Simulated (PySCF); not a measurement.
Excited-state calculation of C2H5N

The run: excited-state calculation of C2H5N (n-methylmethanimine), SMILES C=NC. Method and program: TDDFT CAM-B3LYP/def2-SVP, vertical, gas phase, core orbitals frozen in the response (PySCF 2.14.0).

The geometry comes from this level: GFN2-xTB. It belongs to a series of runs on one base structure; here: CAM-B3LYP/def2-SVP; 3 states; guess sap; conv 1e-07.

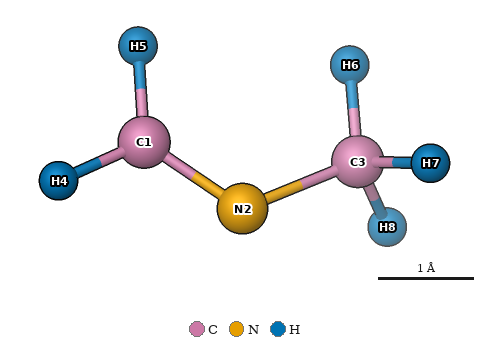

**Figure 1.** The input geometry (ball-and-stick view, seen at a tilt; atoms are numbered from 1 in the order of the input). Bond lengths as drawn: C–H 1.08 to 1.10 Å and C–N 1.25 to 1.43 Å.

The input
```
{"job": {"kind": "uv", "xc": "CAM-B3LYP", "basis": "def2-SVP", "nstates": 3, "ntriplets": 5, "tda": false, "scf": {"guess": "sap", "conv": 1e-07}}, "charge": 0, "multiplicity": 1}
C      1.243031    -0.177200     0.364154
N      0.131570    -0.713981     0.169609
C     -0.988047     0.067327    -0.248148
H      2.068393    -0.797777     0.680128
H      1.446553     0.893527     0.235978
H     -0.761207     1.135006    -0.375704
H     -1.353432    -0.344674    -1.189494
H     -1.777804    -0.052816     0.494392
```

The first line tells a small driver script what to run in PySCF; the rest is the geometry in Å.

Run on 1 CPU thread, shared host.

Launch command:
```bash
OMP_NUM_THREADS=1 python <driver script> task.json out
```

The program's output
```
final grid: 60272 points
cycle   1  E = -132.6927302210  dE =  9.606e-03  |g| = 1.991e+00  |ddm| = 5.735e+00
cycle   2  E = -132.4826201055  dE =  2.101e-01  |g| = 2.354e+00  |ddm| = 5.519e+00
cycle   3  E = -133.7324357171  dE = -1.250e+00  |g| = 3.517e-01  |ddm| = 1.809e+00
cycle   4  E = -133.7538610569  dE = -2.143e-02  |g| = 1.906e-01  |ddm| = 3.989e-01
cycle   5  E = -133.7618749071  dE = -8.014e-03  |g| = 1.176e-02  |ddm| = 1.446e-01
cycle   6  E = -133.7619138029  dE = -3.890e-05  |g| = 5.764e-03  |ddm| = 2.840e-02
cycle   7  E = -133.7619234582  dE = -9.655e-06  |g| = 9.498e-04  |ddm| = 8.814e-03
cycle   8  E = -133.7619238780  dE = -4.199e-07  |g| = 3.216e-04  |ddm| = 2.870e-03
cycle   9  E = -133.7619239105  dE = -3.247e-08  |g| = 6.960e-05  |ddm| = 6.903e-04
converged SCF energy = -133.7619239105

Static polarisability (au): isotropic 28.834, principal 19.274 26.809 40.418

Singlet excitations
state   eV       nm        f      main configurations
  1   5.0102    247.5   0.00279   H->L 0.99
  2   8.2524    150.2   0.12726   H->L+1 0.74, H-1->L 0.23
  3   8.5241    145.5   0.19782   H-1->L 0.62, H->L+1 0.23, H->L+2 0.08

Triplet excitations (Tamm-Dancoff, eV): 4.0938 5.0388 7.9167 8.5815 8.7544
```

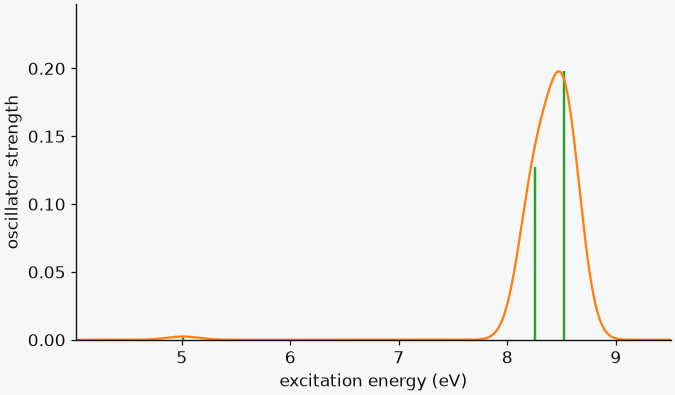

**Figure 2.** Computed excitations as sticks (degenerate states added up, dark ones marked on the axis), with a Gaussian envelope of 0.35 eV full width at half maximum, scaled to the tallest. Of the 3 states the lowest lies at 5.01 eV (f = 0.003); the strongest line is at 8.52 eV, or 145 nm (f = 0.198).

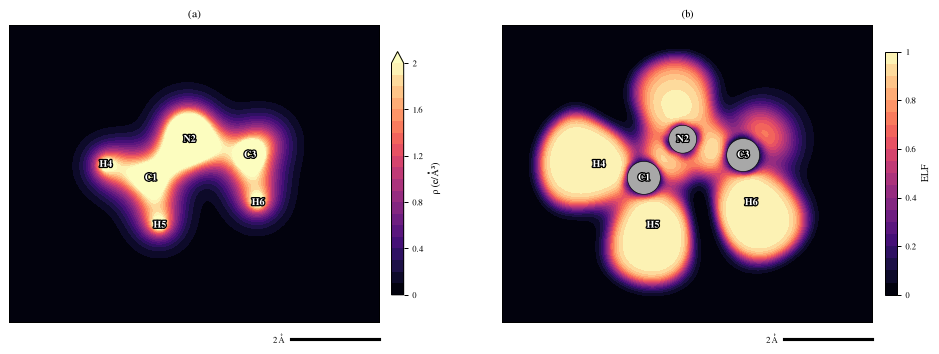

**Figure 3.** (a) total electron density; (b) electron localisation function on the plane of atoms N2, C3 and H6. Grey discs, where drawn, cover atomic cores. The section cuts through C, N and H sites. C–H (1.08 Å): ρ is about 2 e/Å³ halfway; the ELF climbs to about 1 towards the hydrogen, as it does in any bond to H (a covalent bond by its length).

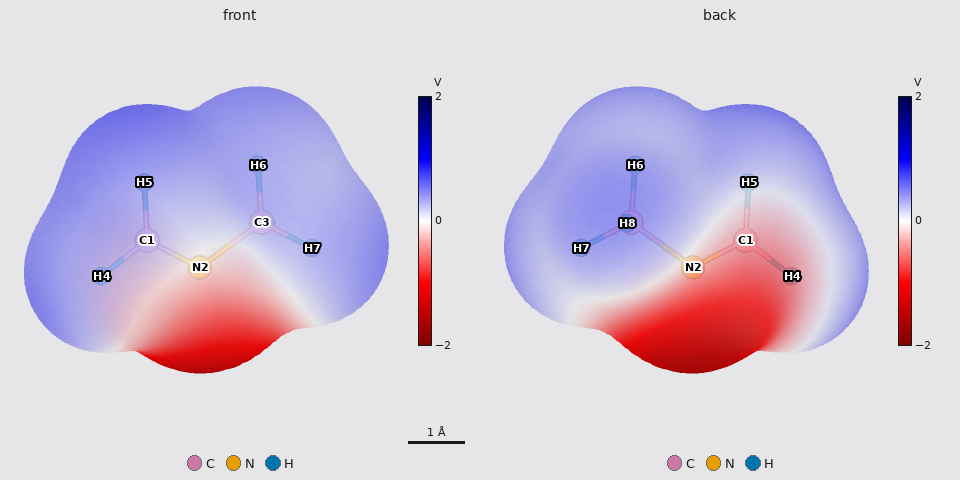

**Figure 4.** The electrostatic potential painted on the density surface at 0.001 e/bohr³, seen at a tilt and from behind; red is negative and blue positive. Its dipole moment is 1.37 D.

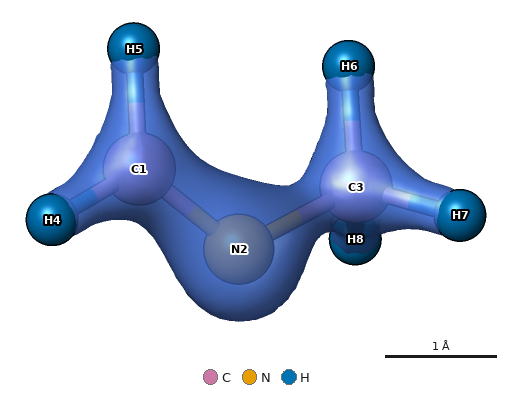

**Figure 5.** Isosurface of the electron density at 1.5 e/Å³ (blue), seen at a tilt. At this value the surface is in one piece. On the grid the lowest density along these lines, outside the cores, is 2.7 e/Å³ (C–N, 1.25 Å), 1.9 e/Å³ (C–H, 1.08 Å) and 1.9 e/Å³ (C–N, 1.43 Å).

Summary

```tsv
quantity	value
outcome	converged
total energy	−133.761924 hartree
HOMO	−8.43 eV
LUMO	1.41 eV
dipole moment	1.37 D
mean polarisability	28.83 a.u.
lowest singlet excitation	5.01 eV
wall time	3.9 s
peak memory	0.42 GiB
```

Remarks

Settings chosen away from the usual ones: CAM-B3LYP/def2-SVP; 3 states; guess sap; conv 1e-07.

Hardware used: one thread of Arm Neoverse V1. The machine was shared with other jobs.
